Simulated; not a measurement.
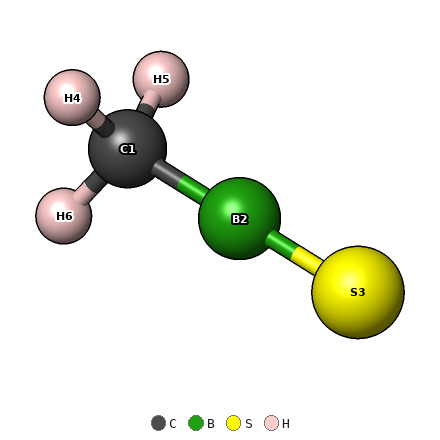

The system is CH₃BS (SMILES CB=S) with the probe F-; the picture shows it without the atoms that are moved over the map. The probe is moved over the molecule's main plane. First axis: x of the probe's F atom. Second axis: y of the probe's F atom. Nothing is relaxed (molecule and probe rigid). Grid: 15 × 13 points. At 26 points there is no value (left out of the scan, as a rule where atoms come close). Energies are in eV, from the lowest grid point. Energies and slopes of some neighbouring points disagree (a jump in structure or state, or too coarse a mesh). Computed with an electronic-structure code, RKS PBE0-D4/def2-SVPD.

Range: x of the probe's F atom from −4.69 to 4.69 Å; y of the probe's F atom from −4.02 to 4.02 Å.

> Predict the map.

The lowest grid point is at x of the probe's F atom = −2.68 Å, y of the probe's F atom = −2.68 Å [nearest 1 H at 1.81 Å]. The highest grid point, x of the probe's F atom = −2.68 Å, y of the probe's F atom = 0.00 Å [nearest 1 C at 1.12 Å], lies 15.35 eV above the lowest.

| y of the probe's F atom ↓, x of the probe's F atom → | −4.69 | −4.02 | −3.35 | −2.68 | −2.01 | −1.34 | −0.67 | 0.00 | 0.67 | 1.34 | 2.01 | 2.68 | 3.35 | 4.02 | 4.69 |
| --- | --- | --- | --- | --- | --- | --- | --- | --- | --- | --- | --- | --- | --- | --- | --- |
| 4.02 | 0.71 | 0.67 | 0.64 | 0.62 | 0.63 | 0.66 | 0.71 | 0.78 | 0.87 | 0.93 | 0.98 | 1.01 | 1.03 | 1.03 | 1.04 |
| 3.35 | 0.64 | 0.58 | 0.52 | 0.47 | 0.46 | 0.49 | 0.55 | 0.66 | 0.80 | 0.91 | 0.96 | 0.99 | 1.02 | 1.03 | 1.04 |
| 2.68 | 0.56 | 0.46 | 0.36 | 0.31 | 0.31 | 0.30 | 0.29 | 0.44 | 0.74 | 0.93 | 0.94 | 0.93 | 0.97 | 1.01 | 1.03 |
| 2.01 | 0.48 | 0.34 | 0.27 | 0.53 | 1.11 | 0.98 | 0.18 | 0.14 | 1.29 | 1.82 | 1.32 | 0.94 | 0.88 | 0.96 | 1.01 |
| 1.34 | 0.41 | 0.28 | 0.62 | 3.49 | 8.60 | 8.26 | 2.89 | 1.41 | 6.12 | 8.38 | 5.06 | 2.08 | 1.01 | 0.90 | 0.98 |
| 0.67 | 0.37 | 0.31 | 1.70 | 10.68 | – | – | – | – | – | – | – | – | 1.83 | 0.91 | 0.95 |
| 0.00 | 0.36 | 0.35 | 2.32 | 15.35 | – | – | – | – | – | – | – | – | 2.59 | 0.95 | 0.94 |
| −0.67 | 0.37 | 0.30 | 1.69 | 11.46 | – | – | – | – | – | – | – | – | 1.83 | 0.91 | 0.95 |
| −1.34 | 0.39 | 0.21 | 0.49 | 5.42 | – | – | 4.65 | 1.60 | 6.16 | 8.34 | 5.04 | 2.08 | 1.01 | 0.90 | 0.98 |
| −2.01 | 0.45 | 0.25 | 0.02 | 0.24 | 1.59 | 1.67 | 0.51 | 0.22 | 1.32 | 1.81 | 1.31 | 0.94 | 0.88 | 0.96 | 1.01 |
| −2.68 | 0.53 | 0.38 | 0.18 | 0.00 | 0.00 | 0.15 | 0.25 | 0.43 | 0.74 | 0.93 | 0.93 | 0.93 | 0.97 | 1.01 | 1.03 |
| −3.35 | 0.62 | 0.53 | 0.42 | 0.33 | 0.30 | 0.37 | 0.49 | 0.64 | 0.79 | 0.90 | 0.96 | 0.99 | 1.01 | 1.03 | 1.04 |
| −4.02 | 0.69 | 0.64 | 0.59 | 0.55 | 0.55 | 0.60 | 0.67 | 0.76 | 0.85 | 0.93 | 0.98 | 1.01 | 1.02 | 1.03 | 1.04 |

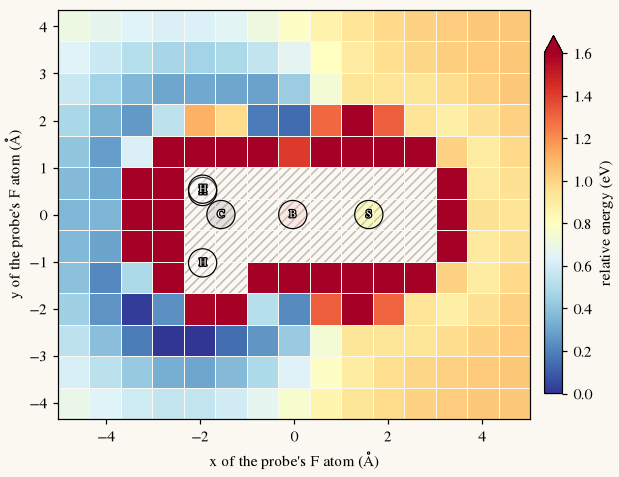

In the figure: one coloured cell a grid point, labelled circles for the molecule's atoms, projected on the plane, one colour for all values above the top of the scale, hatched blanks where no value was computed.

The whole map (169 points run) took 10 min on 1 thread of Arm Neoverse V2 (shared host).
